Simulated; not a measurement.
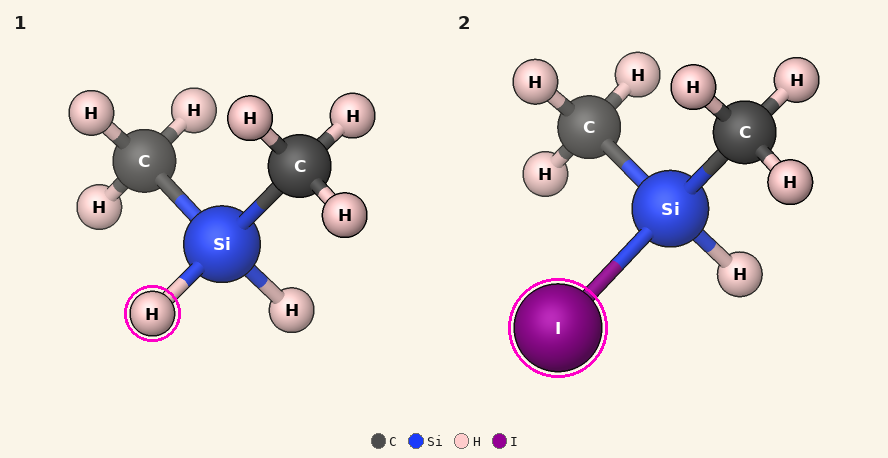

2 molecules with one skeleton, seen from the same side and at one scale; the atom that differs is circled. Charge 0, singlet. Computed geometries: PBE0-D4/def2-TZVP optimisations, one conformation each. Properties computed with an electronic-structure code. Elements past Kr carry core potentials.

One atom differs, called X below: H in panel 1, I in panel 2. Their formulas are C2H8Si (`C[SiH2]C`), C2H7ISi (`C[SiH](C)I`).

Question: In which is the length of X–Si larger (PBE0-D4/def2-TZVP)?

Answer: In panel 2 (X = I).

Question: In which is the HOMO energy (Kohn–Sham orbital) higher (r2SCAN-D4/def2-TZVPP)?

Answer: In panel 2 (X = I).

Give the values. With PBE0-D4/def2-TZVP: length of X–Si (Å), angle X–Si–H (°), harmonic zero-point energy (kJ/mol). With r2SCAN-D4/def2-TZVPP: dipole moment (D), HOMO energy (Kohn–Sham orbital) (eV), HOMO–LUMO gap (eV).

| quantity | 1 (H) | 2 (I) | 2 − 1 |
| --- | --- | --- | --- |
| length of X–Si (Å) | 1.491 | 2.461 | +0.970 |
| angle X–Si–H (°) | 107.3 | 105.7 | −1.6 |
| dipole moment (D) | 0.84 | 2.33 | +1.49 |
| HOMO energy (Kohn–Sham orbital) (eV) | −7.79 | −6.55 | +1.24 |
| HOMO–LUMO gap (eV) | 8.73 | 5.98 | −2.75 |
| harmonic zero-point energy (kJ/mol) | 236.3 | 218.6 | −17.7 |

Wall time of the runs with 11 atoms in the input: r2SCAN-D4/def2-TZVPP single point (2 runs), 3.6 to 6 s each; PBE0-D4/def2-TZVP relaxation (2 runs), 10 to 21 s each; PBE0-D4/def2-TZVP vibrational analysis (2 runs), 87 s to 2.9 min each. They ran on 2 to 4 threads of Arm Neoverse V2 (where recorded). This isn't a like-for-like benchmark. Some hosts were shared with other jobs. The program was a development build.
